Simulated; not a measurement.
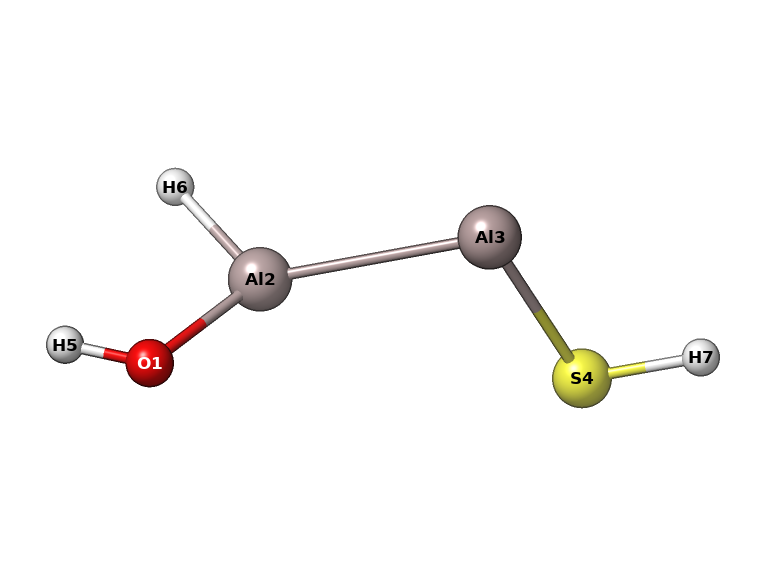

Charge −1, singlet. The geometry was computed by an optimisation with PBE-D4/def2-SVPD. No frequency run is at hand to confirm it as a minimum.

Give these bond angles: Al2–O1–H5, O1–Al2–Al3, O1–Al2–H6, Al3–Al2–H6, Al2–Al3–S4, Al3–S4–H7.

| angle | degrees |
| --- | --- |
| Al2–O1–H5 | 114.8 |
| O1–Al2–Al3 | 122.8 |
| O1–Al2–H6 | 104.2 |
| Al3–Al2–H6 | 126.5 |
| Al2–Al3–S4 | 95.5 |
| Al3–S4–H7 | 98.1 |

The calculation behind this (7 atoms in its input) took 46 s of wall time on 2 threads of Intel Xeon 6975P-C. The host was shared, and the program was a development build.
